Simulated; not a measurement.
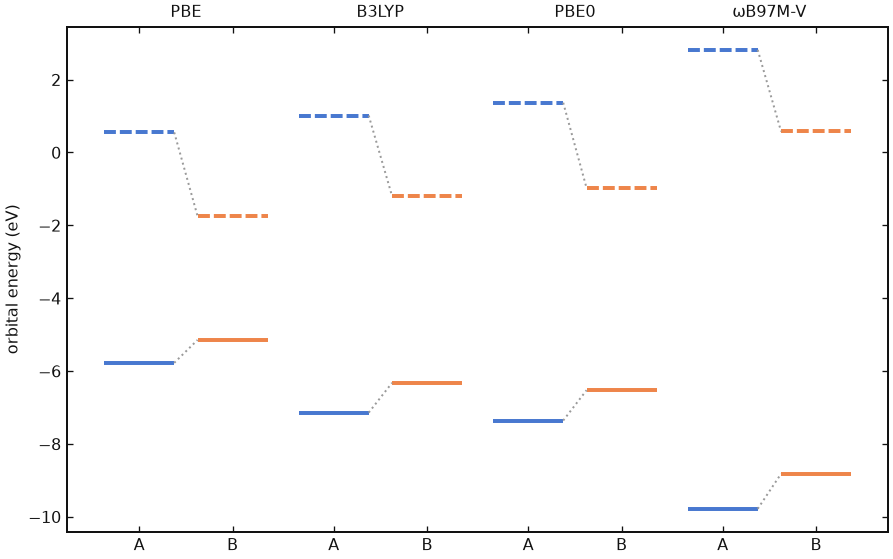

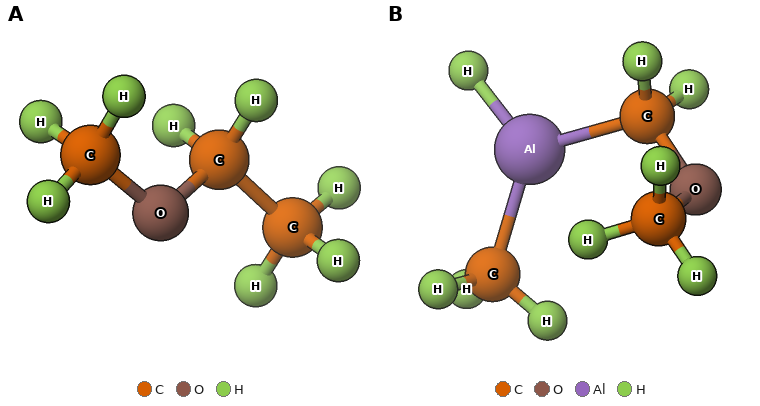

One change: A, C₃H₈O (SMILES CCOC), becomes B, C₃H₉AlO (SMILES CO[CH2][AlH][CH3]). CH₃ on C is replaced by CH₄Al (bound through Al). HOMO (solid) and LUMO (dashed) computed in def2-TZVPP at PBE0-D4/def2-TZVP geometries, both minima by their frequencies, gas phase. Empty levels above zero depend strongly on the basis.

> What does the change do to HOMO and LUMO?

PBE: the HOMO rises by 0.63 eV, the LUMO falls by 2.30 eV, and the separation goes from 6.33 to 3.40 eV. B3LYP: the HOMO rises by 0.82 eV, the LUMO falls by 2.21 eV, and the separation goes from 8.16 to 5.13 eV. PBE0: the HOMO rises by 0.83 eV, the LUMO falls by 2.34 eV, and the separation goes from 8.73 to 5.55 eV. ωB97M-V: the HOMO rises by 0.96 eV, the LUMO falls by 2.24 eV, and the separation goes from 12.60 to 9.40 eV.

> Do the functionals agree on the effect?

They agree on the direction for both levels; the HOMO shift lies between 0.63 and 0.96 eV and the LUMO shift between −2.34 and −2.21 eV, while the separations themselves differ by up to 6.3 eV between functionals.

Known limits of this run: one conformer of each flexible molecule.
